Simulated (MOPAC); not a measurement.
**AM1 run of C3H3FSi (SMILES FC1=C=C[SiH2]1)**

Aim: the electrostatic solvation energy at fixed shape (COSMO, ethanol) of C3H3FSi at AM1, from 2 runs. 

The results are computed with MOPAC 23.2.5.

**1. The molecule**

C3H3FSi has 8 atoms, charge 0, and is taken as a singlet. As SMILES, `FC1=C=C[SiH2]1`. The shape comes from a force field and isn't a relaxed structure.

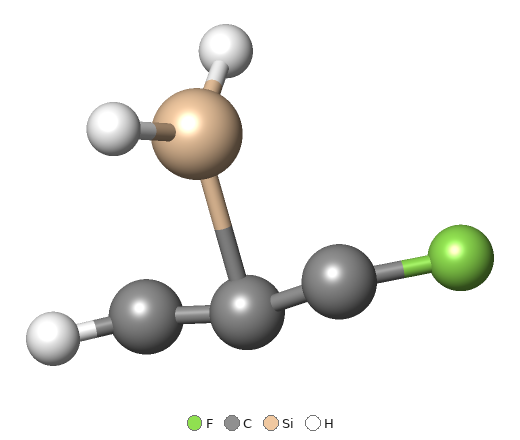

Viewed from a chosen angle; fluorine green, carbon grey, silicon light orange, hydrogen white.

**2. Energy and forces at AM1**

calc.mop reads:

```
AM1 DISP GRADIENTS BONDS 1SCF AUX(PRECISION=6) THREADS=1
gradient of C3H3FSi

F 0.681800 1 -2.173000 1 1.406600 1
C 0.897800 1 -0.990700 1 0.710100 1
C 0.525700 1 0.244900 1 0.815500 1
C 0.064900 1 1.382100 1 0.596000 1
Si -0.558100 1 -0.292800 1 -0.911600 1
H 0.263800 1 2.304600 1 0.080700 1
H 0.149200 1 0.093800 1 -2.157000 1
H -1.932800 1 -0.625900 1 -0.595900 1
```

Started as:

```sh
$ mopac calc.mop
```

calc.out, shortened:

```text
MOPAC v23.2.5
AM1 CALCULATION RESULTS
[...]
           Empirical Formula: C3 H3 F Si  =     8 atoms
      MOLECULAR POINT GROUP   :   C1
[...]
     SCF FIELD WAS ACHIEVED
[...]
                              SUM =        122.03937 KCAL/MOL = FINAL HEAT OF FORMATION
          TOTAL ENERGY            =       -987.16579 EV
          ELECTRONIC ENERGY       =      -2590.30770 EV
          CORE-CORE REPULSION     =       1603.14191 EV
          COSMO AREA              =        124.82 SQUARE ANGSTROMS
          COSMO VOLUME            =        116.21 CUBIC ANGSTROMS
          GRADIENT NORM           =        197.53405          =       69.83883 PER ATOM
          IONIZATION POTENTIAL    =          8.716809 EV
          HOMO LUMO ENERGIES (EV) =         -8.717 -1.527
          NO. OF FILLED LEVELS    =         13
          MOLECULAR WEIGHT        =         86.1406         POINT GROUP:  C1
[...]
                             CARTESIAN COORDINATES
   1    F        0.681800000    -2.173000000     1.406600000
   2    C        0.897800000    -0.990700000     0.710100000
   3    C        0.525700000     0.244900000     0.815500000
   4    C        0.064900000     1.382100000     0.596000000
   5   Si       -0.558100000    -0.292800000    -0.911600000
   6    H        0.263800000     2.304600000     0.080700000
   7    H        0.149200000     0.093800000    -2.157000000
   8    H       -1.932800000    -0.625900000    -0.595900000
           Empirical Formula: C3 H3 F Si  =     8 atoms
      MOLECULAR POINT GROUP   :   C1
[...]
              NET ATOMIC CHARGES AND DIPOLE CONTRIBUTIONS
  ATOM NO.   TYPE          CHARGE      No. of ELECS.   s-Pop       p-Pop
    1          F          -0.069467        7.0695     1.92617     5.14330
    2          C          -0.080267        4.0803     1.36355     2.71672
    3          C          -0.192680        4.1927     1.23439     2.95829
    4          C          -0.213994        4.2140     1.31141     2.90259
    5         Si           0.541225        3.4588     0.87967     2.57910
    6          H           0.198700        0.8013     0.80130
    7          H          -0.087198        1.0872     1.08720
    8          H          -0.096317        1.0963     1.09632
 DIPOLE           X         Y         Z       TOTAL
 POINT-CHG.    -1.494     1.148    -3.224     3.735
 HYBRID         0.096     0.520     1.181     1.294
 SUM           -1.398     1.669    -2.043     2.985
[...]
 * JOB ENDED NORMALLY *
[...]
```

Run time: 0.04 s. Hardware: 1 thread of Arm Neoverse V1, shared host.

**3. Energy and gradient at AM1 (COSMO ethanol)**

mol.xyz reads:

```xyz
8

F      0.681800    -2.173000     1.406600
C      0.897800    -0.990700     0.710100
C      0.525700     0.244900     0.815500
C      0.064900     1.382100     0.596000
Si    -0.558100    -0.292800    -0.911600
H      0.263800     2.304600     0.080700
H      0.149200     0.093800    -2.157000
H     -1.932800    -0.625900    -0.595900
```

job.py reads:

```python
from ase.calculators.mopac import MOPAC
from ase.io import read

mol = read("mol.xyz")
calc = MOPAC(label="job", method="AM1", task="1SCF GRADIENTS EPS=24.9 AUX(PRECISION=9) THREADS=1", charge=0)
mol.calc = calc
energy = mol.get_potential_energy()
print(f"heat of formation: {energy:.6f} eV")
print("dipole (e A):", mol.get_dipole_moment().round(4))
print("heat of formation (kcal/mol): %.4f" % (calc.get_final_heat_of_formation() / 0.0433641153))
```

Started as:

```sh
$ export ASE_MOPAC_COMMAND="mopac PREFIX.mop > /dev/null 2>&1"
$ python job.py
```

Standard output:

```text
heat of formation: 5.085049 eV
dipole (e A): [-0.5028  0.4986 -0.6702]
heat of formation (kcal/mol): 117.2640
```

The calculator wrote job.mop:

```
AM1 1SCF GRADIENTS EPS=24.9 AUX(PRECISION=9) THREADS=1 DISP RELSCF=0.0001 
Title: ASE calculation

 F  0.6818 1 -2.173 1 1.4066 1
 C  0.8978 1 -0.9907 1 0.7101 1
 C  0.5257 1 0.2449 1 0.8155 1
 C  0.0649 1 1.3821 1 0.596 1
 Si -0.5581 1 -0.2928 1 -0.9116 1
 H  0.2638 1 2.3046 1 0.0807 1
 H  0.1492 1 0.0938 1 -2.157 1
 H  -1.9328 1 -0.6259 1 -0.5959 1
```

It took 0.62 s on 1 thread of Arm Neoverse V1, shared host.

**4. What came out**

At AM1:

```
                                                 quantity           value
                                  gas phase: total energy    -36.27767 Eh
                                 gas phase: dipole moment          2.99 D
                                   gas phase: HOMO energy        -8.72 eV
                                   gas phase: LUMO energy        -1.53 eV
                                 gas phase: HOMO–LUMO gap         7.19 eV
     gas phase: heat of formation at this unrelaxed shape  122.0 kcal/mol
                      gas phase: largest force on an atom      6.212 eV/Å
                             COSMO, ethanol: total energy    -36.28528 Eh
                            COSMO, ethanol: dipole moment          4.68 D
                              COSMO, ethanol: HOMO energy        -8.71 eV
                              COSMO, ethanol: LUMO energy        -1.39 eV
                            COSMO, ethanol: HOMO–LUMO gap         7.32 eV
COSMO, ethanol: heat of formation at this unrelaxed shape  117.3 kcal/mol
                 COSMO, ethanol: largest force on an atom      6.080 eV/Å
         energy change from gas to solvent at fixed shape       -0.207 eV
```

What this shows: The solvent model (COSMO, ethanol) lowers the energy by 0.21 eV (−4.8 kcal/mol) at the same shape. It holds the electrostatic part alone, without cavity or dispersion terms. The largest force (COSMO, ethanol) is 6.08 eV/Å: the shape isn't a stationary point for this species at this level. The largest force (gas phase) is 6.21 eV/Å: the shape isn't a stationary point for this species at this level.
